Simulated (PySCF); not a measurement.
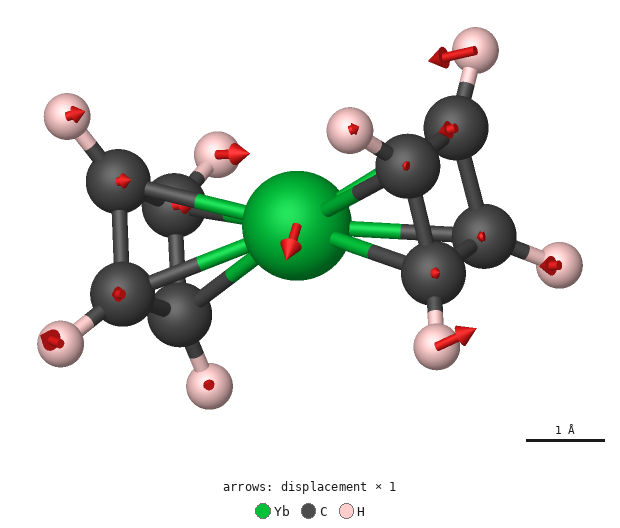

A relaxation of C8H8Yb (charge −1). The starting structure is drawn; red arrows show the displacements, at their true length. The two geometries are superimposed by the best rigid fit.

A ball-and-stick model, seen at a tilt.

The start is a saddle point found before, displaced along its imaginary mode.

Method: PySCF, RKS BP86, Yb lcecp-1-SVP with ECP59, C def2-SVP, H def2-SVP; non-relativistic Hamiltonian with scalar-relativistic core potentials; density fitting. 

**What did the optimiser do to the structure, and how much energy did it gain?**

An H atom moves most after the best rigid fit: 0.71 Å. By element the largest moves are H 0.71 Å, Yb 0.56 Å, C 0.35 Å. Some distances before and after: C–Yb 2.497 → 2.439 Å, C–H 1.152 → 1.105 Å, C–Yb 2.530 → 2.575 Å, C–Yb 2.584 → 2.546 Å. Among the angles between lasting bonds that change: Yb–C–H 125.5° → 139.1°, Yb–C–H 121.0° → 111.2°, Yb–C–H 140.9° → 132.2°. The energy falls by 4.13 kcal/mol in 33 geometry steps. The largest force component goes from 1.1 to 0.014 eV/Å.

Limits of the set-up: the basis has no diffuse functions, which an anion needs.

Cost: the PySCF run behind this (17 atoms in its input) took 4.5 min on 4 threads of Arm Neoverse V2. The host was shared, so the time is rough.
